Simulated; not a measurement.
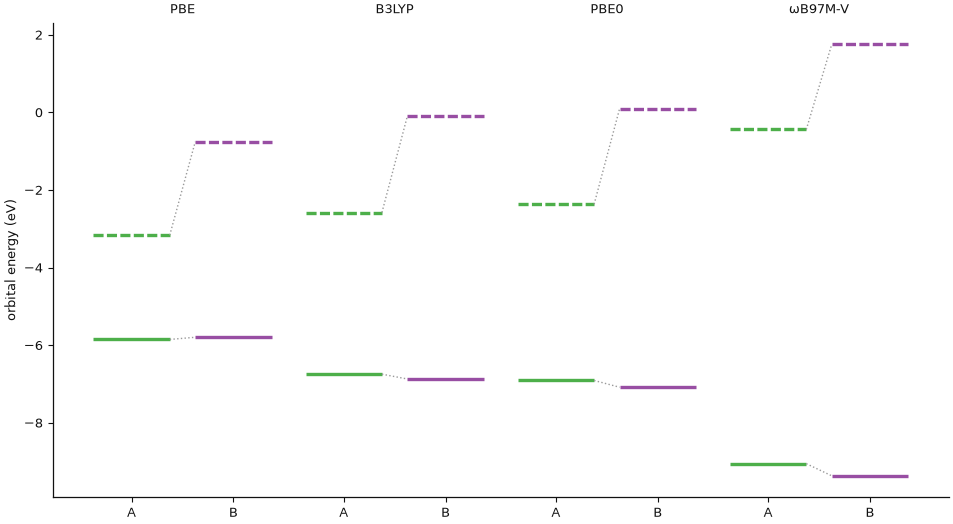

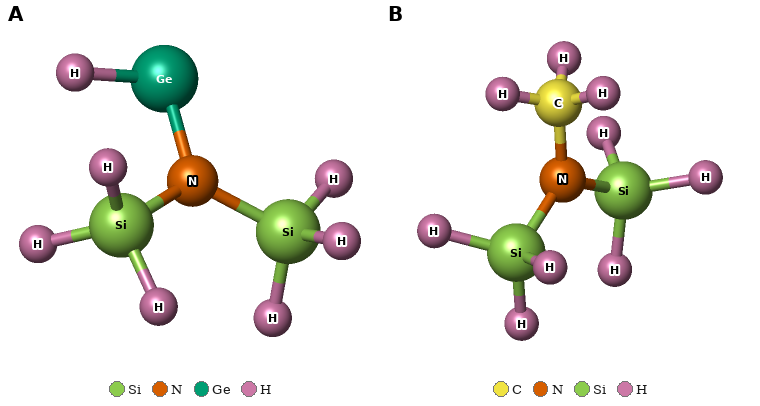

One change: A, GeSi₂NH₇ (SMILES [SiH3][N]([SiH3])[GeH]), becomes B, CH₉NSi₂ (SMILES CN([SiH3])[SiH3]). GeH on N is replaced by CH₃. HOMO (solid) and LUMO (dashed) computed in def2-TZVPP at PBE0-D4/def2-TZVP geometries, both minima by their frequencies, gas phase. Empty levels above zero depend strongly on the basis.

Question: What does the change do to HOMO and LUMO?

Answer: PBE: the HOMO rises by 0.06 eV, the LUMO rises by 2.40 eV, and the separation goes from 2.69 to 5.03 eV. B3LYP: the HOMO falls by 0.12 eV, the LUMO rises by 2.49 eV, and the separation goes from 4.17 to 6.78 eV. PBE0: the HOMO falls by 0.17 eV, the LUMO rises by 2.46 eV, and the separation goes from 4.54 to 7.18 eV. ωB97M-V: the HOMO falls by 0.31 eV, the LUMO rises by 2.20 eV, and the separation goes from 8.61 to 11.12 eV.

Question: Do the functionals agree on the effect?

Answer: Not on every direction; the HOMO shift lies between −0.31 and 0.06 eV and the LUMO shift between 2.20 and 2.49 eV, while the separations themselves differ by up to 6.1 eV between functionals.
